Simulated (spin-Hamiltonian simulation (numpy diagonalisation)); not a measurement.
# Simulated EPR of an arsenic-centred radical

This powder spectrum is simulated, not measured: a spin Hamiltonian for an arsenic-centred radical with chosen parameters was diagonalised for many field directions at 9.3 GHz.

Parameters: spin S = 1/2; g = 2.0220; A⊥(⁷⁵As) = 1878 MHz and A∥(⁷⁵As) = 2197 MHz; line width 1.4 mT from peak to peak.

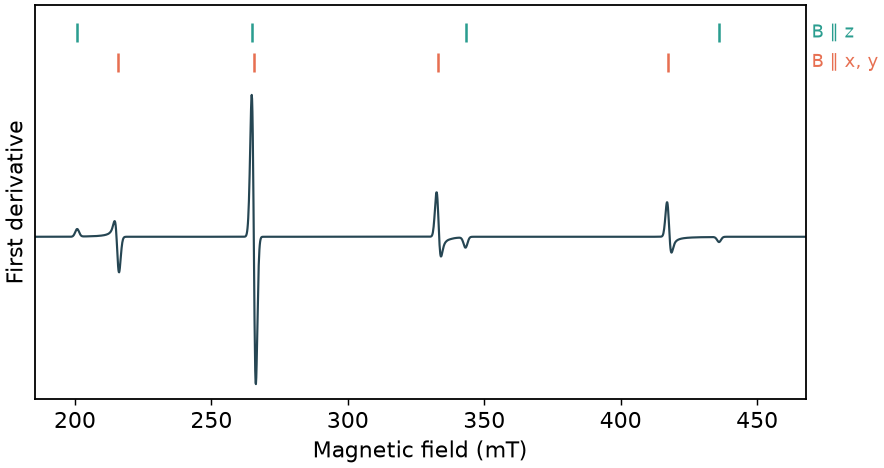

The marks above the curve show where single crystallites absorb with the field along the named axis, the nucleus included.

## Questions

1. Where do ⁷⁵As atoms absorb, and why not evenly on both sides of 329 mT?

## Answers

1. At 200.8, 264.7, 343.1 and 436.1 mT for a field along z. The hyperfine coupling of 2.20 GHz isn't small beside the microwave quantum of 9.3 GHz, so electron and nuclear spin don't follow the field separately.
